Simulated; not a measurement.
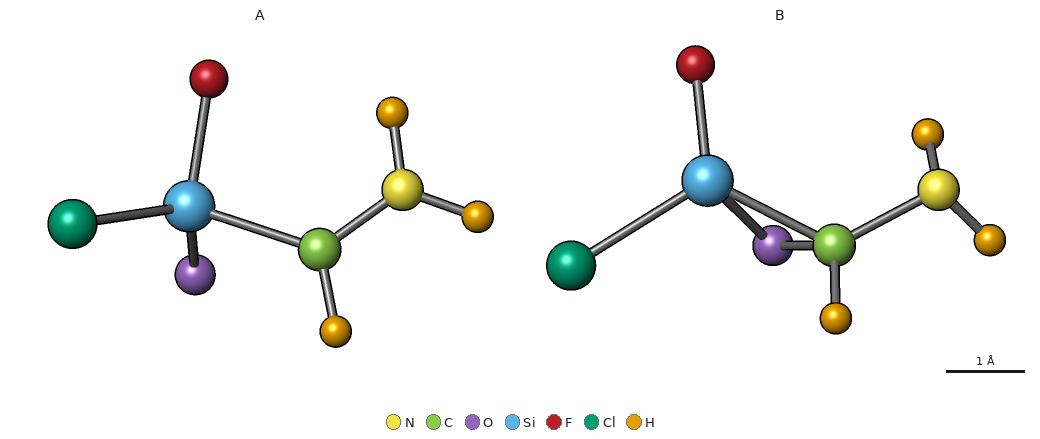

Two geometries of CH₃ClFNOSi, drawn at one scale. One is the start of a relaxation, the other its converged end. A ball-and-stick model, seen at a tilt.

The calculation used RKS BLYP/def2-SVP. Settings: no spin polarisation; force threshold 0.015 eV/Å; at most 40 steps.

Q: Which geometry has the lower energy?

A: Structure A is the relaxed one. The run was meant to prepare an end point of a later path (inversion) calculation, from a guessed geometry; whether the relaxed structure still is that end point isn't judged here. The energy falls by 27.9 kcal/mol in 17 accepted moves (18 points after the start). The largest force component goes from 3.8 to 0.0072 eV/Å. The line search rejected the trial step at point 3 of the run, counted from 0. The atom that moves furthest after the best rigid fit is the O atom (1.10 Å). By element the largest moves are O 1.10 Å, Cl 0.94 Å, Si 0.73 Å, H 0.62 Å, F 0.48 Å, N 0.21 Å. Near-neighbour distances that change, for instance: C–O 1.440 → 2.572 Å, C–N 1.525 → 1.319 Å, O–Si 1.703 → 1.575 Å, C–Si 1.829 → 1.896 Å. Bonds break: C–O (1.44 → 2.57 Å). Among the angles between lasting bonds that change: C–Si–O 48.0° → 95.2°, O–Si–Cl 100.6° → 123.0°, C–Si–F 119.9° → 99.9°. Cost: 92 s on 2 threads of Arm Neoverse N1 (shared host), peak memory 0.21 GiB.
